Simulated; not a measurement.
## Single-point calculation, with input and output: SnCl₂F₂ (charge +1)

- system: SnCl₂F₂, charge +1, multiplicity 2
- method: RPA (PBE)/def2-SVP, UKS, core potentials def2-SVP

The geometry was optimised with B3LYP/def2-SVP.

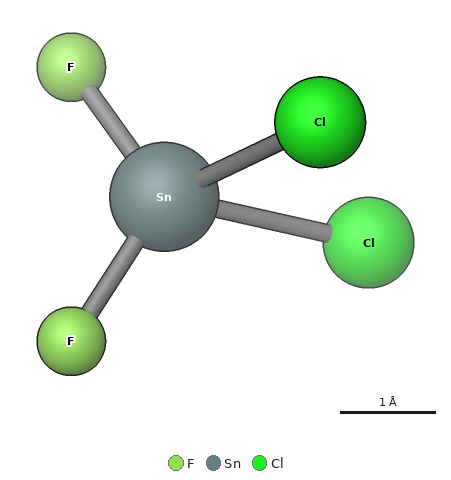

*The input geometry (ball-and-stick view, seen at a tilt). Sticks mark near contacts.*

Bond lengths as drawn: Cl–Sn 2.41 Å and F–Sn 1.89 Å.

### Input file
```yaml
crystal:
  periodic: [false, false, false]
  atoms:
    - {symbol: F, position_ang: [-0.088948, -0.399094, 2.066929]}
    - {symbol: Sn, position_ang: [0.223670, -0.230952, 0.207298]}
    - {symbol: F, position_ang: [1.676079, -1.216364, -0.502421]}
    - {symbol: Cl, position_ang: [-1.759937, -0.230721, -1.155430]}
    - {symbol: Cl, position_ang: [-0.000964, 2.003532, -0.657776]}
basis:
  gaussian: {orbitals: def2-SVP}
total_charge: 1
magnetization: {spin_polarized: true, initial_magnetization: 1}
hamiltonian: {xc: {name: PBE}}
correlation: {method: rpa, frozen_orbitals: {Cl: 5, F: 1, Sn: 4}}
```

Machine: 1 thread of Intel Xeon @ 2.50GHz (Skylake/Cascade Lake), 128 GiB of memory available, shared host.

Run as:
```bash
dft run molecule.yaml --threads 1 --pin off --max-ram 3480MiB --events-out events.jsonl --progress --plain --runs-dir runs
```

### The program's output
```
Functional definition: PBE
  name "PBE"
  parameter kappa = 0.804
  parameter beta = 0.06672455060314922
  exchange = pbe_x(kappa = kappa, mu = beta*pi^2/3)
  correlation = pbe_c(beta = beta)
913 factors; integrals over basis functions are off by at most 3.5e-4 eV
mean field evaluation 1: about -36262.9481 eV, gradient 5.9e1 eV
mean field evaluation 2: about -36262.9473 eV, gradient 5.9e1 eV
mean field evaluation 4: about -36272.5645 eV, gradient 1.9e1 eV
mean field evaluation 8: about -36275.1126 eV, gradient 1.9e0 eV
mean field evaluation 16: about -36275.1250 eV, gradient 2.8e-3 eV
mean field evaluation 32: about -36273.7886 eV, gradient 2.0e-1 eV
mean field evaluation 64: about -36274.4096 eV, gradient 5.4e-1 eV
mean field evaluation 96: about -36274.3424 eV, gradient 6.6e-2 eV
mean field evaluation 128: about -36260.7801 eV, gradient 3.8e1 eV
mean field -36275.12500544 eV, -1333.0862557873 hartree, gradient 9.8e-6 eV, S^2 0.751935; 10 other end points of the search recorded, 0 dependent functions left out
16 core orbitals not correlated: weight in the atoms' cores, before any rotation towards them, 1.000 or more for the frozen orbitals, at most 0.000 for the correlated occupied ones
reference -36201.76225654 eV, -1330.3902244921 hartree; 21, 20 occupied and 53, 54 virtual orbitals, 913 factors
Total energy: -36233.39605952 eV, -1331.5527453095 hartree
```

### Key numbers

| quantity | value |
| --- | --- |
| outcome | converged |
| total energy | −1331.552745 hartree |
| SCF energy | −1333.086257 hartree |
| correlation energy | −1.162521 hartree |
| basis functions | 90 |
| ⟨S²⟩ | 0.752 |
| SCF solution under orbital rotations | stable |
| wall time | 29 s |
| peak memory | 0.22 GiB |
